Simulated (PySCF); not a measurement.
# B₂BrH₄NO: NMR shieldings, spin-spin couplings, relativistic core levels

What do calculations give for the NMR shieldings, spin-spin couplings, relativistic core levels of B₂BrH₄NO (`BOB(N)Br`)?

Programs: PySCF 2.14.0, with routines of our own; each step states its level. All values are computed. Atoms count from 0.

### Step 1. The system as given

9 atoms, charge 0, multiplicity 1; geometry from: GFN2-xTB.

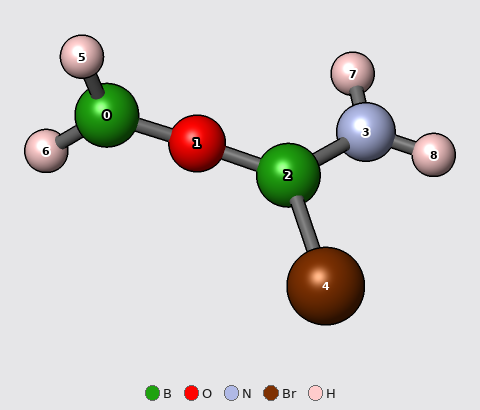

The starting geometry (boron green, oxygen red, nitrogen light blue, bromine brown, hydrogen pink).

### Step 2. Relaxing the molecule at PBE0-D3(BJ)/def2-SVP

Job settings and geometry (Å):

```
{"job": {"xc": "PBE0", "basis": "def2-SVP", "d3": "d3bj", "grid": 1, "maxiter": 30, "shake": 0.01, "kind": "geom"}, "charge": 0, "multiplicity": 1}
B     -1.768290     0.489990     0.722100
O     -0.644220     0.129510     0.231030
B      0.455820    -0.287500    -0.327680
N      1.752880    -0.256830     0.316930
Br     0.407870    -0.980580    -2.112720
H     -2.456720    -0.259360     1.300860
H     -2.122540     1.632260     0.569890
H      1.865850     0.089240     1.250550
H      2.567170    -0.573890    -0.091320
```

Launch:

```bash
$ OMP_NUM_THREADS=1 python heavy_run.py task.json out
```

The driver reads the jobs from task.json and runs them one after another.

Log:

```text
step   0  E = -2755.43550717  max force = 0.073216
step   1  E = -2755.44427682  max force = 0.018342
step   2  E = -2755.44518409  max force = 0.005408
step   3  E = -2755.44558022  max force = 0.003503
step   4  E = -2755.44577403  max force = 0.001368
step   5  E = -2755.44582189  max force = 0.001293
step   6  E = -2755.44593899  max force = 0.001812
step   7  E = -2755.44598428  max force = 0.001439
step   8  E = -2755.44604933  max force = 0.001713
step   9  E = -2755.44621090  max force = 0.002742
step  10  E = -2755.44626234  max force = 0.001688
step  11  E = -2755.44634837  max force = 0.002052
step  12  E = -2755.44657316  max force = 0.003710
step  13  E = -2755.44683878  max force = 0.006195
step  14  E = -2755.44708086  max force = 0.004778
step  15  E = -2755.44747926  max force = 0.004823
step  16  E = -2755.44801796  max force = 0.004158
step  17  E = -2755.44810238  max force = 0.002222
step  18  E = -2755.44814797  max force = 0.001265
step  19  E = -2755.44819649  max force = 0.002874
step  20  E = -2755.44826979  max force = 0.003843
step  21  E = -2755.44842234  max force = 0.003584
step  22  E = -2755.44866257  max force = 0.002647
step  23  E = -2755.44885034  max force = 0.001150
step  24  E = -2755.44888432  max force = 0.001110
step  25  E = -2755.44890568  max force = 0.000248
step  26  E = -2755.44890083  max force = 0.000133
step  27  E = -2755.44890403  max force = 0.000085
optimisation converged
```

Wall time 2.5 min (1 thread of Intel Xeon at 2.60GHz, shared host); peak memory 0.45 GiB.

The steps of the relaxation:

| step | energy from step 0 (eV) | largest force component (eV/Å) |
| --- | --- | --- |
| 0 | 0.0000 | 3.7649 |
| 1 | -0.2386 | 0.9432 |
| 2 | -0.2633 | 0.2781 |
| 3 | -0.2741 | 0.1801 |
| 4 | -0.2794 | 0.0703 |
| 5 | -0.2807 | 0.0665 |
| 6 | -0.2839 | 0.0932 |
| 7 | -0.2851 | 0.0740 |
| 8 | -0.2869 | 0.0881 |
| 9 | -0.2913 | 0.1410 |
| 10 | -0.2927 | 0.0868 |
| 11 | -0.2950 | 0.1055 |
| 12 | -0.3011 | 0.1908 |
| 13 | -0.3083 | 0.3186 |
| 14 | -0.3149 | 0.2457 |
| 15 | -0.3258 | 0.2480 |
| 16 | -0.3404 | 0.2138 |
| 17 | -0.3427 | 0.1143 |
| 18 | -0.3440 | 0.0650 |
| 19 | -0.3453 | 0.1478 |
| 20 | -0.3473 | 0.1976 |
| 21 | -0.3514 | 0.1843 |
| 22 | -0.3580 | 0.1361 |
| 23 | -0.3631 | 0.0591 |
| 24 | -0.3640 | 0.0571 |
| 25 | -0.3646 | 0.0128 |
| 26 | -0.3645 | 0.0068 |
| 27 | -0.3645 | 0.0044 |

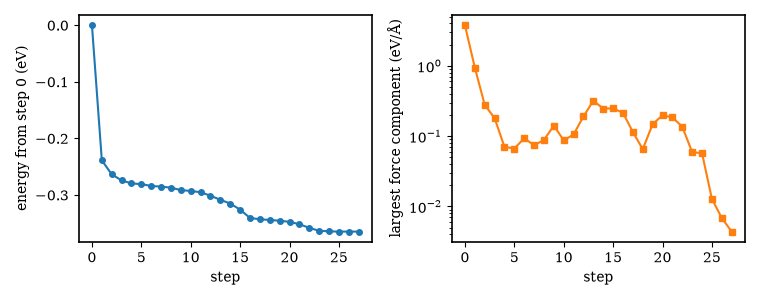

Energy and force, step by step.

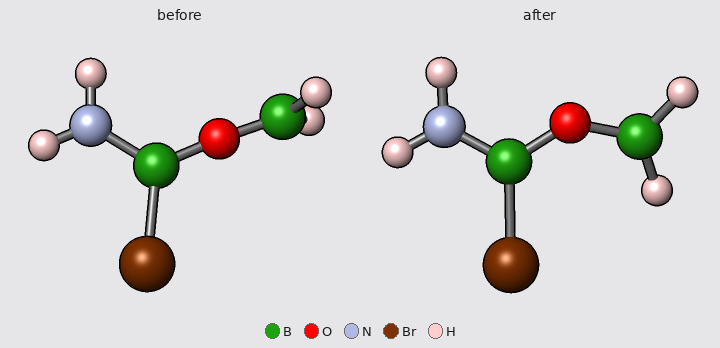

Before and after, at one scale.

Distances of close pairs at the start and the end, largest changes first:

| bond | before (Å) | after (Å) | change (Å) |
| --- | --- | --- | --- |
| B0–O1 | 1.279 | 1.353 | +0.074 |
| O1–B2 | 1.302 | 1.373 | +0.070 |
| B2–N3 | 1.449 | 1.390 | -0.059 |
| N3–H8 | 0.965 | 1.009 | +0.045 |
| B0–H5 | 1.171 | 1.210 | +0.040 |
| B2–Br4 | 1.915 | 1.941 | +0.025 |
| N3–H7 | 1.002 | 1.012 | +0.010 |
| B0–H6 | 1.206 | 1.209 | +0.004 |

The next job starts from the end point, and lists it.

| at the end point | value |
| --- | --- |
| point group (found at 0.08 Å tolerance) | C1 |
| rotational constants (GHz, main isotopes) | 4.663, 2.271, 1.540 |
| dipole moment (D) | 2.78 |

### Step 3. NMR shieldings: PBE0/pcJ-1 Br:dyall-v2z, spin–orbit

Job settings and geometry (Å):

```
{"job": {"kind": "hnmr", "xc": "PBE0", "basis": {"default": "pcJ-1", "Br": "dyall-v2z"}, "rel": "so"}, "charge": 0, "multiplicity": 1}
B     -1.781016     0.600893     0.391404
O     -0.428750     0.618329     0.418410
B      0.525050    -0.229398    -0.087617
N      1.780866    -0.287474     0.505206
Br     0.161109    -1.329165    -1.644512
H     -2.374371    -0.339839    -0.085991
H     -2.352895     1.550459     0.875151
H      2.006339     0.275836     1.315258
H      2.522773    -0.883977     0.169487
```

With the program's defaults for keys left out, this is: PBE0/pcJ-1 Br:dyall-v2z GIAO NMR shielding, X2C with spin-orbit coupling, screened-nuclear two-electron part, Gaussian nuclei, gas phase.

Log:

```text
spin-free SCF
coarse grid: 37880 points
cycle   1  E = -2788.0668820138  dE =  4.224e-01  |g| = 6.833e-01  |ddm| = 2.434e+00
cycle   2  E = -2787.9632215120  dE =  1.037e-01  |g| = 1.011e+00  |ddm| = 9.937e-01
cycle   3  E = -2788.1429965509  dE = -1.798e-01  |g| = 1.093e-01  |ddm| = 6.881e-01
cycle   4  E = -2788.1447787133  dE = -1.782e-03  |g| = 6.142e-02  |ddm| = 1.164e-01
cycle   5  E = -2788.1454816369  dE = -7.029e-04  |g| = 1.007e-02  |ddm| = 3.949e-02
cycle   6  E = -2788.1454992819  dE = -1.764e-05  |g| = 3.377e-03  |ddm| = 1.011e-02
cycle   7  E = -2788.1455010674  dE = -1.786e-06  |g| = 7.054e-04  |ddm| = 2.701e-03
final grid: 79184 points
cycle   8  E = -2788.1456557278  dE = -2.401e-08  |g| = 1.048e-03  |ddm| = 1.021e-03
cycle   9  E = -2788.1456555934  dE =  1.344e-07  |g| = 1.246e-03  |ddm| = 1.285e-03
cycle  10  E = -2788.1456558562  dE = -2.627e-07  |g| = 1.317e-04  |ddm| = 8.092e-04
cycle  11  E = -2788.1456558588  dE = -2.667e-09  |g| = 6.815e-05  |ddm| = 9.767e-05
converged SCF energy = -2788.1456558588
two-component SCF
cycle   1  E = -2788.0788362106  dE = -2.788e+03  |FDS-SDF| = 2.194e+01
cycle   2  E = -2788.2234992752  dE = -1.447e-01  |FDS-SDF| = 9.643e-02
cycle   3  E = -2788.2236048105  dE = -1.055e-04  |FDS-SDF| = 3.519e-03
cycle   4  E = -2788.2236082604  dE = -3.450e-06  |FDS-SDF| = 1.740e-03
cycle   5  E = -2788.2236085714  dE = -3.110e-07  |FDS-SDF| = 6.125e-04
cycle   6  E = -2788.2236086728  dE = -1.015e-07  |FDS-SDF| = 1.466e-04
cycle   7  E = -2788.2236086777  dE = -4.808e-09  |FDS-SDF| = 9.245e-05
cycle   8  E = -2788.2236086795  dE = -1.812e-09  |FDS-SDF| = 1.182e-05
converged, E = -2788.2236086795

Field gradients (au) and densities at the nuclei (bohr^-3)
atom        Vxx        Vyy        Vzz        centre      nuclear mean
  0 B     -0.1397    -0.3249     0.4647         70.915         70.914
  1 O     -0.0151    -0.8820     0.8972        310.689        310.679
  2 B     -0.0106    -0.2173     0.2279         70.793         70.792
  3 N      0.1985     0.5147    -0.7132        204.122        204.117
  4 Br    -1.9147    -3.0399     4.9545      40816.790      40757.038
  5 H     -0.0890    -0.1005     0.1895          0.458          0.458
  6 H     -0.0892    -0.1038     0.1930          0.459          0.459
  7 H     -0.1649    -0.2282     0.3931          0.465          0.465
  8 H     -0.1664    -0.2314     0.3978          0.467          0.467
without picture change
  4 Br                           5.1193                     66239.715

Core orbital energies (eV)
atom   shell        mean    spread
  4 Br 1s       -13364.336   0.000
  4 Br 2s        -1753.676   0.000
  4 Br 3s         -246.694   0.000
  4 Br 4s          -22.163   0.000
  4 Br 2p1/2     -1577.296   0.000
  4 Br 2p3/2     -1529.946   0.043
  4 Br 3p1/2      -184.988   0.000
  4 Br 3p3/2      -178.050   0.154
  4 Br 3d3/2       -71.060   0.175
  4 Br 3d5/2       -69.977   0.233

Shielding tensors (ppm)
atom      isotropic    diamagn.    paramagn.     s11        s22        s33       span
  0 B        49.51      192.77     -143.26      -4.31      49.79     103.03     107.33
  1 O        77.15      391.34     -314.18     -73.26     -27.83     332.55     405.81
  2 B        76.66      193.34     -116.68      49.43      84.37      96.19      46.77
  3 N       175.78      318.13     -142.36     101.61     191.33     234.40     132.79
  4 Br     2848.57     2989.47     -140.91    2546.01    2824.58    3175.12     629.11
  5 H        25.65       29.52       -3.86      23.31      24.36      29.29       5.98
  6 H        25.84       28.95       -3.11      25.12      25.54      26.86       1.73
  7 H        27.78       29.69       -1.91      22.15      23.63      37.57      15.42
  8 H        28.05       29.44       -1.39      21.79      27.14      35.23      13.44
```

Run time: 1.8 min. Hardware: 1 thread of Intel Xeon at 2.60GHz, shared host; peak memory 1.3 GiB.

Key values:

| quantity | value |
| --- | --- |
| energy from spin-orbit coupling | -0.0780 Eh |

### Step 4. Spin-spin couplings: PBE0/pcJ-1 Br:dyall-v2z, spin–orbit

Settings changed since step 3:

```diff
@@ -1,2 +1,2 @@
-{"job": {"kind": "hnmr", "xc": "PBE0", "basis": {"default": "pcJ-1", "Br": "dyall-v2z"}, "rel": "so"}, "charge": 0, "multiplicity": 1}
+{"job": {"kind": "hj", "xc": "PBE0", "basis": {"default": "pcJ-1", "Br": "dyall-v2z"}, "rel": "so", "atoms": [4]}, "charge": 0, "multiplicity": 1}
 B     -1.781016     0.600893     0.391404
```

With the program's defaults for keys left out, this is: PBE0/pcJ-1 Br:dyall-v2z indirect spin-spin coupling, X2C with spin-orbit coupling, screened-nuclear two-electron part, Gaussian nuclei, gas phase.

Log:

```text
spin-free SCF
coarse grid: 37880 points
cycle   1  E = -2788.0668820138  dE =  4.224e-01  |g| = 6.833e-01  |ddm| = 2.434e+00
cycle   2  E = -2787.9632215120  dE =  1.037e-01  |g| = 1.011e+00  |ddm| = 9.937e-01
cycle   3  E = -2788.1429965509  dE = -1.798e-01  |g| = 1.093e-01  |ddm| = 6.881e-01
cycle   4  E = -2788.1447787133  dE = -1.782e-03  |g| = 6.142e-02  |ddm| = 1.164e-01
cycle   5  E = -2788.1454816369  dE = -7.029e-04  |g| = 1.007e-02  |ddm| = 3.949e-02
cycle   6  E = -2788.1454992819  dE = -1.764e-05  |g| = 3.377e-03  |ddm| = 1.011e-02
cycle   7  E = -2788.1455010674  dE = -1.786e-06  |g| = 7.054e-04  |ddm| = 2.701e-03
final grid: 79184 points
cycle   8  E = -2788.1456557278  dE = -2.401e-08  |g| = 1.048e-03  |ddm| = 1.021e-03
cycle   9  E = -2788.1456555934  dE =  1.344e-07  |g| = 1.246e-03  |ddm| = 1.285e-03
cycle  10  E = -2788.1456558562  dE = -2.627e-07  |g| = 1.317e-04  |ddm| = 8.092e-04
cycle  11  E = -2788.1456558588  dE = -2.667e-09  |g| = 6.815e-05  |ddm| = 9.767e-05
converged SCF energy = -2788.1456558588
two-component SCF
cycle   1  E = -2788.0788362106  dE = -2.788e+03  |FDS-SDF| = 2.194e+01
cycle   2  E = -2788.2234992752  dE = -1.447e-01  |FDS-SDF| = 9.643e-02
cycle   3  E = -2788.2236048105  dE = -1.055e-04  |FDS-SDF| = 3.519e-03
cycle   4  E = -2788.2236082604  dE = -3.450e-06  |FDS-SDF| = 1.740e-03
cycle   5  E = -2788.2236085714  dE = -3.110e-07  |FDS-SDF| = 6.125e-04
cycle   6  E = -2788.2236086728  dE = -1.015e-07  |FDS-SDF| = 1.466e-04
cycle   7  E = -2788.2236086777  dE = -4.808e-09  |FDS-SDF| = 9.245e-05
cycle   8  E = -2788.2236086795  dE = -1.812e-09  |FDS-SDF| = 1.182e-05
converged, E = -2788.2236086795

Indirect spin-spin couplings
  i        j     bonds      J/Hz   K/1e19 T2/J   anisotropy/Hz
  4  79Br   0  11B    3        5.21        5.38        10.9
  4  79Br   1  17O    2       14.15      -34.56        41.3
  4  79Br   2  11B    1     -128.31     -132.40       238.4
  4  79Br   3  15N    2       -3.47       11.34       -37.0
  4  79Br   5   1H    4        0.96        0.32         5.2
  4  79Br   6   1H    4       -0.35       -0.12         2.1
  4  79Br   7   1H    3        8.90        2.95        33.6
  4  79Br   8   1H    3       -3.08       -1.02        10.2
```

Wall time 82 s (1 thread of Intel Xeon at 2.60GHz, shared host); peak memory 0.96 GiB.

Key values:

| quantity | value |
| --- | --- |
| energy from spin-orbit coupling | -0.0780 Eh |

### Step 5. Relativistic core levels: PBE0/pcJ-1 Br:dyall-v2z, spin–orbit

Settings changed since step 4:

```diff
@@ -1,2 +1,2 @@
-{"job": {"kind": "hj", "xc": "PBE0", "basis": {"default": "pcJ-1", "Br": "dyall-v2z"}, "rel": "so", "atoms": [4]}, "charge": 0, "multiplicity": 1}
+{"job": {"kind": "hxps", "xc": "PBE0", "basis": {"default": "pcJ-1", "Br": "dyall-v2z"}, "rel": "so", "holes": [[4, "3d"]]}, "charge": 0, "multiplicity": 1}
 B     -1.781016     0.600893     0.391404
```

Method: PBE0/pcJ-1 Br:dyall-v2z core ionisation, delta-SCF with one localised hole, X2C with spin-orbit coupling, screened-nuclear two-electron part, Gaussian nuclei, gas phase.

Log:

```text
spin-free SCF
coarse grid: 37880 points
cycle   1  E = -2788.0668820138  dE =  4.224e-01  |g| = 6.833e-01  |ddm| = 2.434e+00
cycle   2  E = -2787.9632215120  dE =  1.037e-01  |g| = 1.011e+00  |ddm| = 9.937e-01
cycle   3  E = -2788.1429965509  dE = -1.798e-01  |g| = 1.093e-01  |ddm| = 6.881e-01
cycle   4  E = -2788.1447787133  dE = -1.782e-03  |g| = 6.142e-02  |ddm| = 1.164e-01
cycle   5  E = -2788.1454816369  dE = -7.029e-04  |g| = 1.007e-02  |ddm| = 3.949e-02
cycle   6  E = -2788.1454992819  dE = -1.764e-05  |g| = 3.377e-03  |ddm| = 1.011e-02
cycle   7  E = -2788.1455010674  dE = -1.786e-06  |g| = 7.054e-04  |ddm| = 2.701e-03
final grid: 79184 points
cycle   8  E = -2788.1456557278  dE = -2.401e-08  |g| = 1.048e-03  |ddm| = 1.021e-03
cycle   9  E = -2788.1456555934  dE =  1.344e-07  |g| = 1.246e-03  |ddm| = 1.285e-03
cycle  10  E = -2788.1456558562  dE = -2.627e-07  |g| = 1.317e-04  |ddm| = 8.092e-04
cycle  11  E = -2788.1456558588  dE = -2.667e-09  |g| = 6.815e-05  |ddm| = 9.767e-05
converged SCF energy = -2788.1456558588
two-component SCF
cycle   1  E = -2788.0788362106  dE = -2.788e+03  |FDS-SDF| = 2.194e+01
cycle   2  E = -2788.2234992752  dE = -1.447e-01  |FDS-SDF| = 9.643e-02
cycle   3  E = -2788.2236048105  dE = -1.055e-04  |FDS-SDF| = 3.519e-03
cycle   4  E = -2788.2236082604  dE = -3.450e-06  |FDS-SDF| = 1.740e-03
cycle   5  E = -2788.2236085714  dE = -3.110e-07  |FDS-SDF| = 6.125e-04
cycle   6  E = -2788.2236086728  dE = -1.015e-07  |FDS-SDF| = 1.466e-04
cycle   7  E = -2788.2236086777  dE = -4.808e-09  |FDS-SDF| = 9.245e-05
cycle   8  E = -2788.2236086795  dE = -1.812e-09  |FDS-SDF| = 1.182e-05
converged, E = -2788.2236086795

Field gradients (au) and densities at the nuclei (bohr^-3)
atom        Vxx        Vyy        Vzz        centre      nuclear mean
  0 B     -0.1397    -0.3249     0.4647         70.915         70.914
  1 O     -0.0151    -0.8820     0.8972        310.689        310.679
  2 B     -0.0106    -0.2173     0.2279         70.793         70.792
  3 N      0.1985     0.5147    -0.7132        204.122        204.117
  4 Br    -1.9147    -3.0399     4.9545      40816.790      40757.038
  5 H     -0.0890    -0.1005     0.1895          0.458          0.458
  6 H     -0.0892    -0.1038     0.1930          0.459          0.459
  7 H     -0.1649    -0.2282     0.3931          0.465          0.465
  8 H     -0.1664    -0.2314     0.3978          0.467          0.467
without picture change
  4 Br                           5.1193                     66239.715

Core orbital energies (eV)
atom   shell        mean    spread
  4 Br 1s       -13364.336   0.000
  4 Br 2s        -1753.676   0.000
  4 Br 3s         -246.694   0.000
  4 Br 4s          -22.163   0.000
  4 Br 2p1/2     -1577.296   0.000
  4 Br 2p3/2     -1529.946   0.043
  4 Br 3p1/2      -184.988   0.000
  4 Br 3p3/2      -178.050   0.154
  4 Br 3d3/2       -71.060   0.175
  4 Br 3d5/2       -69.977   0.233

hole in 3d5/2 of atom 4
cycle   1  E = -2785.0825230524  dE = -2.785e+03  |FDS-SDF| = 2.202e+00
cycle   2  E = -2785.2191728540  dE = -1.366e-01  |FDS-SDF| = 2.159e+00
cycle   3  E = -2785.4387333223  dE = -2.196e-01  |FDS-SDF| = 1.492e-01
cycle   4  E = -2785.4406206080  dE = -1.887e-03  |FDS-SDF| = 8.197e-02
cycle   5  E = -2785.4417378523  dE = -1.117e-03  |FDS-SDF| = 1.414e-02
cycle   6  E = -2785.4417710186  dE = -3.317e-05  |FDS-SDF| = 4.007e-03
cycle   7  E = -2785.4417738469  dE = -2.828e-06  |FDS-SDF| = 1.176e-03
cycle   8  E = -2785.4417741426  dE = -2.957e-07  |FDS-SDF| = 1.605e-04
cycle   9  E = -2785.4417741504  dE = -7.779e-09  |FDS-SDF| = 7.590e-05
converged, E = -2785.4417741504

Core binding energies (eV)
atom   line    delta-SCF   -orbital   splitting
  4 Br 3d5/2      75.773      69.98     1.083
```

Run time: 61 s. Hardware: 1 thread of Intel Xeon at 2.60GHz, shared host; peak memory 1.1 GiB.

In short:

| quantity | value |
| --- | --- |
| energy from spin-orbit coupling | -0.0780 Eh |

### Step 6. NMR shieldings: PBE0/pcJ-1 Br:dyall-v2z, spin-free

Settings changed since step 5:

```diff
@@ -1,2 +1,2 @@
-{"job": {"kind": "hxps", "xc": "PBE0", "basis": {"default": "pcJ-1", "Br": "dyall-v2z"}, "rel": "so", "holes": [[4, "3d"]]}, "charge": 0, "multiplicity": 1}
+{"job": {"kind": "hnmr", "xc": "PBE0", "basis": {"default": "pcJ-1", "Br": "dyall-v2z"}, "rel": "sf"}, "charge": 0, "multiplicity": 1}
 B     -1.781016     0.600893     0.391404
```

Level: PBE0/pcJ-1 Br:dyall-v2z GIAO NMR shielding, spin-free X2C, Gaussian nuclei, gas phase.

Log:

```text
spin-free SCF
coarse grid: 37880 points
cycle   1  E = -2788.0668820138  dE =  4.224e-01  |g| = 6.833e-01  |ddm| = 2.434e+00
cycle   2  E = -2787.9632215120  dE =  1.037e-01  |g| = 1.011e+00  |ddm| = 9.937e-01
cycle   3  E = -2788.1429965509  dE = -1.798e-01  |g| = 1.093e-01  |ddm| = 6.881e-01
cycle   4  E = -2788.1447787133  dE = -1.782e-03  |g| = 6.142e-02  |ddm| = 1.164e-01
cycle   5  E = -2788.1454816369  dE = -7.029e-04  |g| = 1.007e-02  |ddm| = 3.949e-02
cycle   6  E = -2788.1454992819  dE = -1.764e-05  |g| = 3.377e-03  |ddm| = 1.011e-02
cycle   7  E = -2788.1455010674  dE = -1.786e-06  |g| = 7.054e-04  |ddm| = 2.701e-03
final grid: 79184 points
cycle   8  E = -2788.1456557278  dE = -2.401e-08  |g| = 1.048e-03  |ddm| = 1.021e-03
cycle   9  E = -2788.1456555934  dE =  1.344e-07  |g| = 1.246e-03  |ddm| = 1.285e-03
cycle  10  E = -2788.1456558562  dE = -2.627e-07  |g| = 1.317e-04  |ddm| = 8.092e-04
cycle  11  E = -2788.1456558588  dE = -2.667e-09  |g| = 6.815e-05  |ddm| = 9.767e-05
converged SCF energy = -2788.1456558588
check of the scalar solution
cycle   1  E = -2788.1456558588  dE = -2.788e+03  |FDS-SDF| = 6.815e-05
cycle   2  E = -2788.1456558584  dE =  4.638e-10  |FDS-SDF| = 8.592e-05
converged, E = -2788.1456558584

Field gradients (au) and densities at the nuclei (bohr^-3)
atom        Vxx        Vyy        Vzz        centre      nuclear mean
  0 B     -0.1397    -0.3250     0.4647         70.915         70.914
  1 O     -0.0152    -0.8820     0.8972        310.689        310.679
  2 B     -0.0105    -0.2174     0.2279         70.792         70.792
  3 N      0.1985     0.5146    -0.7131        204.122        204.117
  4 Br    -1.9154    -3.0409     4.9563      40813.267      40753.514
  5 H     -0.0890    -0.1005     0.1895          0.458          0.458
  6 H     -0.0892    -0.1038     0.1930          0.459          0.459
  7 H     -0.1649    -0.2282     0.3931          0.465          0.465
  8 H     -0.1663    -0.2314     0.3978          0.467          0.467
without picture change
  4 Br                           5.1226                     66240.266

Core orbital energies (eV)
atom   shell        mean    spread
  4 Br 1s       -13364.511   0.000
  4 Br 2s        -1753.711   0.000
  4 Br 3s         -246.702   0.000
  4 Br 4s          -22.165   0.000
  4 Br 2p        -1545.467   0.068
  4 Br 3p         -180.324   0.244
  4 Br 3d          -70.413   0.262

Shielding tensors (ppm)
atom      isotropic    diamagn.    paramagn.     s11        s22        s33       span
  0 B        49.02      193.29     -144.27      -5.12      49.19     102.98     108.09
  1 O        73.77      393.50     -319.73     -76.57     -31.01     328.90     405.47
  2 B        70.01      193.82     -123.81      44.59      77.94      87.51      42.92
  3 N       176.10      319.62     -143.52     104.03     191.74     232.53     128.50
  4 Br     2558.81     3139.38     -580.57    2226.25    2520.70    2929.49     703.25
  5 H        25.69       29.53       -3.84      23.33      24.33      29.42       6.09
  6 H        25.85       28.95       -3.10      24.97      25.68      26.90       1.92
  7 H        27.95       29.70       -1.75      22.28      23.98      37.60      15.32
  8 H        28.04       29.43       -1.38      21.78      27.12      35.23      13.45
```

Run time: 32 s. Hardware: 1 thread of Intel Xeon at 2.60GHz, shared host; peak memory 1.1 GiB.

(Continued in part 2 of 2.)
